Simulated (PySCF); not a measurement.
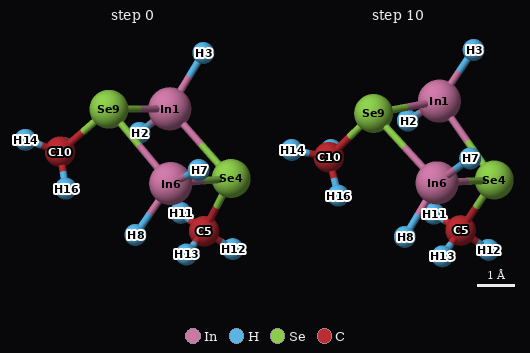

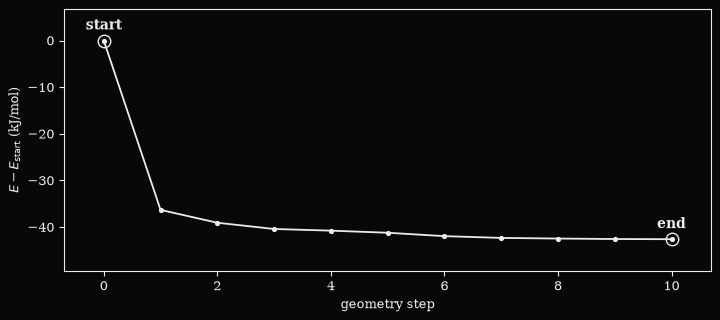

First and last geometry of a relaxation of C₂H₁₀In₂Se₂, with the history of the run. Style: ball-and-stick. Shown from a free direction.

The start comes from GFN2-xTB. Its atoms were then displaced at random by about 0.03 Å.

Method: PBE0-D3(BJ)/def2-SVP geometry optimisation, gas phase in PySCF. 

Question: What do the curves and the structures tell?

Answer: It converged. Over 10 geometry steps the energy falls by 42.6 kJ/mol. The largest move after the best rigid fit is that of an H atom, 0.38 Å. By element the largest moves are H 0.38 Å, In 0.25 Å, C 0.23 Å, Se 0.13 Å. Some distances before and after: H–In 1.612 → 1.729 Å, In–Se 2.633 → 2.711 Å, H–In 1.787 → 1.719 Å, H–In 1.657 → 1.718 Å. Among the angles between lasting bonds that change: H–C–H 117.2° → 109.8°, Se–In–Se 100.7° → 94.8°, Se–C–H 105.1° → 110.3°. Cost: 5.6 min on 1 thread of Intel(R) Xeon(R) Platinum 8375C CPU @ 2.90GHz, with other jobs on the host.
